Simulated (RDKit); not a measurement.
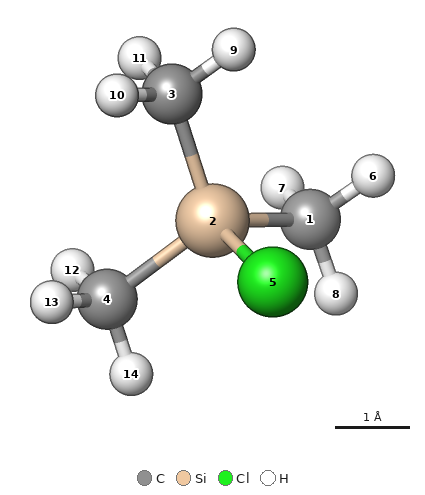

*The starting structure (ball-and-stick view, seen at a tilt; atoms are numbered from 1 in the order of the input).*

Bond lengths as drawn: Cl–Si 2.08 Å, C–H 1.09 Å and C–Si 1.86 Å.

## Geometry relaxation of C3H9ClSi

C3H9ClSi, SMILES C[Si](C)(C)Cl, computed with UFF (RDKit 2026.09.1).

The geometry comes from this level: PBE0-D4/def2-TZVP.

### Input file (ff.py)
```python
import json
import numpy as np
from rdkit import Chem
from rdkit.Chem import AllChem
from rdkit.Chem import rdDetermineBonds

molecule = Chem.MolFromXYZFile("mol.xyz")
rdDetermineBonds.DetermineBonds(molecule, charge=0)
print("perceived SMILES:", Chem.MolToSmiles(Chem.RemoveHs(molecule)))
symbols = [a.GetSymbol() for a in molecule.GetAtoms()]
start = molecule.GetConformer().GetPositions().copy()

ff = AllChem.UFFGetMoleculeForceField(molecule)
e0 = ff.CalcEnergy()
print(f"start   E = {e0:.5f} kcal/mol")
path, flag, n = [], 1, 0
while flag and n < 2000:
    flag = ff.Minimize(maxIts=50, forceTol=0.0001)
    n += 50
    path.append((n, ff.CalcEnergy(), molecule.GetConformer().GetPositions().tolist()))
    print(f"{n:5d}   E = {path[-1][1]:.5f} kcal/mol")
print("converged" if flag == 0 else "iteration limit reached")
final = molecule.GetConformer().GetPositions()
for a, p in zip(symbols, final):
    print(f"{a:<2} {p[0]:11.5f} {p[1]:11.5f} {p[2]:11.5f}")
print(f"energy gained {e0 - path[-1][1]:.4f} kcal/mol")
json.dump(dict(symbols=symbols, start=start.tolist(), start_energy=e0, energy=path[-1][1], final=final.tolist(), path=path, success=flag == 0), open("results.json", "w"))
```

### File mol.xyz
```
14

C     -1.679640     0.559980     0.221630
Si     0.108620     0.309060    -0.233500
C      1.207070     0.337140     1.270020
C      0.349340    -1.247580    -1.226910
Cl     0.670330     1.906760    -1.440460
H     -1.816280     1.498060     0.764110
H     -2.029610    -0.257080     0.859450
H     -2.308980     0.589150    -0.670580
H      1.092710     1.274230     1.819320
H      2.257290     0.235130     0.987910
H      0.953250    -0.486500     1.943870
H      0.068050    -2.124680    -0.636610
H      1.393020    -1.360400    -1.528500
H     -0.265160    -1.233270    -2.129770
```

Command:
```bash
python ff.py
```

### What the program printed
```
perceived SMILES: C[Si](C)(C)Cl
start   E = -0.46661 kcal/mol
   50   E = -2.23637 kcal/mol
converged
C     -1.66503     0.54759     0.22452
Si     0.12497     0.35557    -0.26858
C      1.19263     0.32705     1.26224
C      0.34342    -1.24159    -1.20958
Cl     0.69026     1.96387    -1.48343
H     -1.79437     1.49687     0.78370
H     -1.96430    -0.30485     0.86825
H     -2.29912     0.56457    -0.68553
H      1.06256     1.27642     1.82109
H      2.25629     0.21291     0.96872
H      0.89281    -0.52531     1.90583
H      0.04383    -2.09368    -0.56553
H      1.40730    -1.35524    -1.50249
H     -0.29124    -1.22420    -2.11922
energy gained 1.7698 kcal/mol
```

### Results in brief

- outcome: converged
- total energy: −0.003564 hartree
- hardware: 1 thread of Intel Xeon @ 2.50GHz (Skylake/Cascade Lake), 12 GiB of memory available, shared host
- peak memory: 0.074 GiB
